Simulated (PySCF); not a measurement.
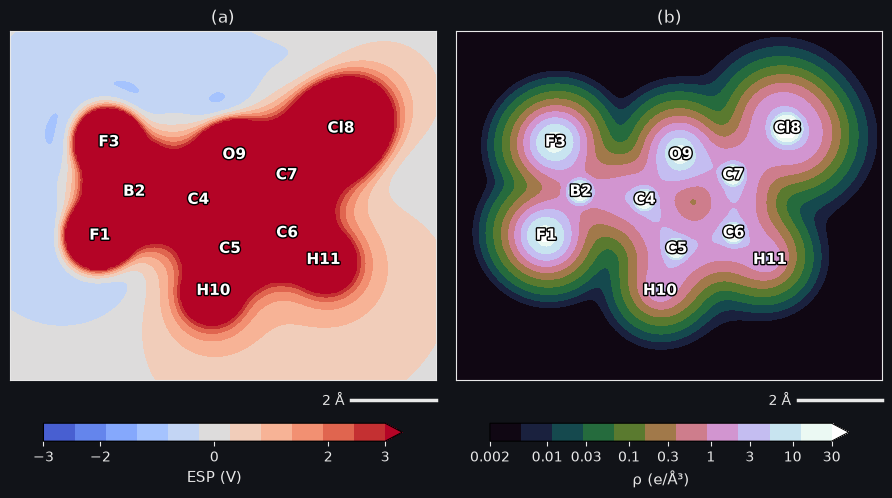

C₄H₂BClF₂O (SMILES FB(F)c1ccc(Cl)o1). (a) electrostatic potential; (b) total electron density on the molecular plane.

Geometry: GFN2-xTB.

Theory: PySCF 2.14.0, PBE0/pcSseg-1, SCF density, gas phase, non-relativistic.

The calculation's input:

```
{"job": {"kind": "nmr", "xc": "PBE0", "basis": "pcSseg-1"}, "charge": 0, "multiplicity": 1}
F      2.918587    -0.738967     0.174346
B      2.121007     0.284491    -0.071662
F      2.736765     1.414432    -0.344208
C      0.594611     0.122280    -0.030996
C     -0.173125    -0.994849     0.237788
C     -1.520870    -0.611045     0.145270
C     -1.489443     0.721413    -0.176014
Cl    -2.754075     1.816943    -0.440952
O     -0.241968     1.172112    -0.284424
H      0.204786    -1.968774     0.472818
H     -2.390849    -1.215366     0.292071
```

Launched as:

```sh
OMP_NUM_THREADS=1 python probes_run.py task.json out
```

Question: Interpret the plot.

Answer: Atoms in the plane: F, B, C, Cl, O and H.
B–F (1.32 Å): the density is about 2.3 e/Å³ at the midpoint.
C–O (1.33 Å): ρ is about 2.5 e/Å³ halfway.
C–C (1.37 Å): ρ at the midpoint is about 2.2 e/Å³.
C–B (1.54 Å): the density is about 1.5 e/Å³ at the midpoint.
C–Cl (1.69 Å): ρ at the midpoint is about 1.6 e/Å³.
Outside the dense part of the molecule the potential is most negative (−0.9 V) near F3.

Time and hardware: the PBE0/pcSseg-1 NMR shielding run behind this (11 atoms in its input) took 27 s of wall time on one thread of Arm Neoverse V2, with a peak memory of 0.74 GiB. The host was shared with other jobs, which can slow a run.
